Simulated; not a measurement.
## Re2F: single-point calculation

The run: single-point calculation of Re2F (6 atoms in the cell). Method and program: DFT, PBE, plane waves, PAW.

The structure was made by swapping elements on the sites of another compound; it need not be a known phase. The run did not end well. Figures and captions count atoms from 1; the log counts them from 0 in places.

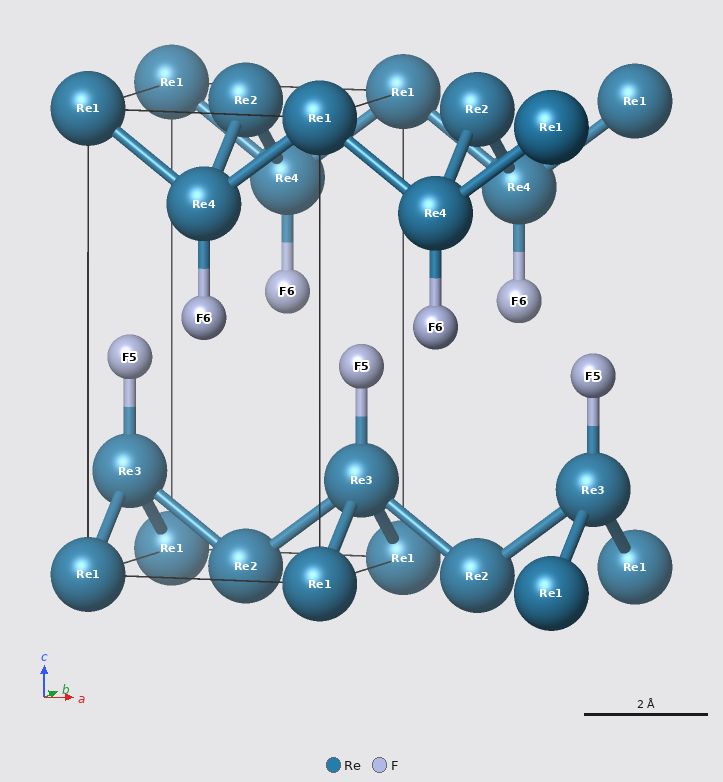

Figure 1. The structure as given in the input (ball-and-stick view of the cell of the calculation, repeated 2 × 1 × 1, seen slightly off an axis; atoms are numbered from 1 in the order of the input).

**Outcome**

```tsv
quantity	value
outcome	stopped at the time limit
space group (tolerance 0.01 Å)	P4/nmm (129)
hardware	1 thread of Arm Neoverse V1, 24 GiB of memory available, shared host
wall time	2.7 min
peak memory	1.2 GiB
```

**What went wrong**

Settings chosen away from the usual ones: crystal.symmetry set to {"detect": false}. The run was cut off by its time limit, so the output is incomplete.

**Input**
```yaml
crystal:
  lattice:
    - [4.0307308541, 0.0, 0.0]
    - [0.0, 4.0307308541, 0.0]
    - [0.0, 0.0, 7.6775198334]
  atoms:
    - { symbol: Re, position: [0.0, 0.0, 0.0] }
    - { symbol: Re, position: [0.5, 0.5, 0.0] }
    - { symbol: Re, position: [0.0, 0.5, 0.1946218566] }
    - { symbol: Re, position: [0.5, 0.0, 0.8053781434] }
    - { symbol: F, position: [0.0, 0.5, 0.438583594] }
    - { symbol: F, position: [0.5, 0.0, 0.561416406] }
  symmetry: { detect: false }
basis:
  ecutwfc: 420
kpoints:
  mp_grid: { grid: [10, 10, 6] }
hamiltonian:
  xc: pbe
scf:
  occupations: { method: gaussian, width: 0.1 }
output:
  forces: true
  eigenvalues: true
  stress: true
```

Launched with:
```bash
dft run input.yaml --threads 1 --pin off --max-ram 2560MiB --backend cpu --events-out ev --progress --plain --runs-dir out
```

**The program's output**
```
Engine: dft, aarch64-unknown-linux-gnu
Pseudopotentials: kind: paw
Pseudopotential: Re, paw, valence charge 15, recommended cutoff 420 eV (normal), Re.paw
Pseudopotential: F, paw, valence charge 7, recommended cutoff 420 eV (normal), F.paw
Functional definition: PBE
  parameter kappa = 0.804
  parameter beta = 0.06672455060314922
  exchange = pbe_x(kappa = kappa, mu = beta*pi^2/3)
  correlation = pbe_c(beta = beta)
Crystal: 6 atoms, lattice volume = 124.735 Å³
Basis set: ecut = 420 eV, 2441 PW (Γ), exchange–correlation on 54×54×108 points (8 copies of the dense FFT grid, shifted against one another)
Bands: 45, of which v1, the nominal top of the filled ones, is band 37 counted from 1 (36 counted from 0)
Symmetry: 1 space group operations
k-points: 304 of 600 (time reversal used)
Non-local potential: Re, projectors of the file, l = 0: 3, l = 1: 2, l = 2: 2, l = 3: 1
Non-local potential: F, projectors of the file, l = 0: 2, l = 1: 2, l = 2: 1
PAW form: soft (Blöchl's): semilocal exchange-correlation on the pseudo side does not see the compensation charge
PAW one-centre angular grid: Re, 590 points (default); XC on 64 Gauss nodes
PAW one-centre angular grid: F, 110 points (default); XC on 64 Gauss nodes
Initial density: superposition of atomic densities (neutral atoms: chi_scale 0, normalization atom), corrected by the library's trained network
Initial wavefunctions: pseudopotential atomic-orbital guess
Functional: x = pbe(κ = 0.804, μ = 0.2195149727645171), c = pbe(β = 0.06672455060314922)
SCF iter   1: F=—  HF=-45086.041931 eV  |F-HF|=—  |Δ(HF+E_count)|=         —  Δρ=1.81e-2  dr2=6.90e-1  ethr=1.77e-3  ⟨swp⟩=6.0  Hψ=49089  notcnv=0
preconditioner: auto → LDOS  [metal: Δε(μ)=0.016 eV  Ē_g=5.931 eV  σ=0.100 eV  W_gap=0.09  n_scr=38 (ndim 8)  ℏωp=20.5 eV  f_vac=0.206  D(μ)=3.80/eV (n_scr^D=28)  β→1.0]
SCF iter   2: F=—  HF=-45086.099706 eV  |F-HF|=—  |Δ(HF+E_count)|=   5.78e-2  Δρ=2.22e-2  dr2=1.53e0  ethr=9.32e-4  ⟨swp⟩=2.7  Hψ=24529  notcnv=0  defer=720
SCF iter   3: F=—  HF=-45085.951885 eV  |F-HF|=—  |Δ(HF+E_count)|=   1.48e-1  Δρ=1.94e-3  dr2=4.25e-3  ethr=9.32e-4  ⟨swp⟩=2.0  Hψ=18042  notcnv=0  defer=720
SCF iter   4: F=—  HF=-45085.952363 eV  |F-HF|=—  |Δ(HF+E_count)|=   4.78e-4  Δρ=4.55e-4  dr2=2.50e-4  ethr=5.75e-6  ⟨swp⟩=2.0  Hψ=20318  notcnv=0  defer=720
SCF iter   5: F=—  HF=-45085.952422 eV  |F-HF|=—  |Δ(HF+E_count)|=   5.85e-5  Δρ=1.60e-4  dr2=5.47e-5  ethr=3.38e-7  ⟨swp⟩=2.0  Hψ=20277  notcnv=0  defer=720
SCF iter   6: F=—  HF=-45085.952917 eV  |F-HF|=—  |Δ(HF+E_count)|=   4.95e-4  Δρ=6.26e-5  dr2=4.87e-6  ethr=7.39e-8  ⟨swp⟩=2.0  Hψ=18635  notcnv=0  defer=720
SCF iter   7: F=—  HF=-45085.952916 eV  |F-HF|=—  |Δ(HF+E_count)|=   1.79e-7  Δρ=2.06e-5  dr2=5.61e-7  ethr=6.59e-9  ⟨swp⟩=2.0  Hψ=22347  notcnv=0  defer=720
SCF iter   8: F=—  HF=-45085.952916 eV  |F-HF|=—  |Δ(HF+E_count)|=   1.80e-8  Δρ=6.00e-6  dr2=1.04e-7  ethr=1.35e-10  ⟨swp⟩=9.4  Hψ=51791  notcnv=0
```

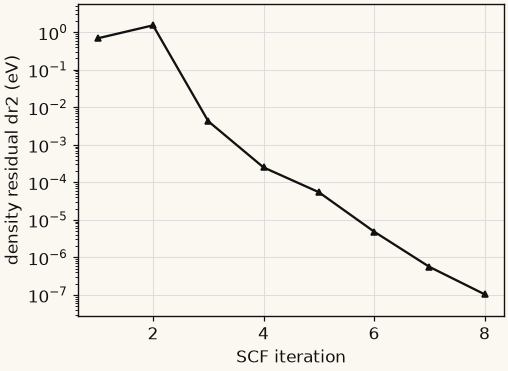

Figure 2. Convergence of the self-consistent field: density residual dr2 against the SCF iteration. The run ended after 8 iterations.

```
Error: SIGTERM received: cancelled by the caller after 8 completed SCF iterations
```
